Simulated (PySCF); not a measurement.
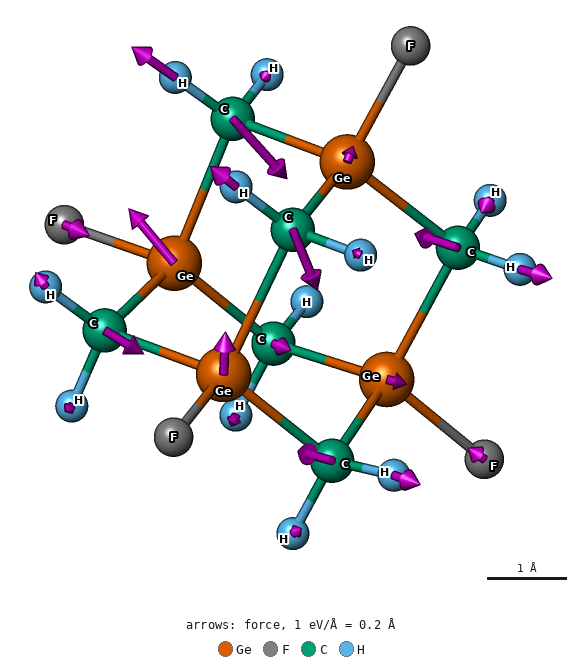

Starting geometry of C6H12F4Ge4 with the computed forces as purple arrows. A ball-and-stick model, seen at a tilt.

The start comes from GFN2-xTB. Its atoms were then displaced at random by about 0.03 Å.

Computed with PBE0-D3(BJ)/def2-SVP geometry optimisation, gas phase (PySCF). 

Is this structure relaxed? If not, where do the atoms go?

It isn't relaxed: the largest force vector, on a C atom, is 5.74 eV/Å. The final displacements follow the starting forces only in part (cosine between the two patterns 0.60). Over 9 geometry steps the energy falls by 148.8 kJ/mol. The largest move after the best rigid fit is that of a C atom, 0.12 Å. By element the largest moves are C 0.12 Å, Ge 0.11 Å, H 0.11 Å, F 0.08 Å. Among the contacts that change: C–Ge 2.154 → 1.948 Å, C–Ge 2.079 → 1.948 Å, F–Ge 1.860 → 1.750 Å, C–H 1.011 → 1.102 Å. Bond angles that change, for instance: Ge–C–H 118.2° → 110.1°, Ge–C–H 101.9° → 110.0°, C–Ge–C 117.8° → 109.8°. The run took 15 min on 2 threads of Intel(R) Xeon(R) Platinum 8259CL CPU @ 2.50GHz, with other jobs on the host.
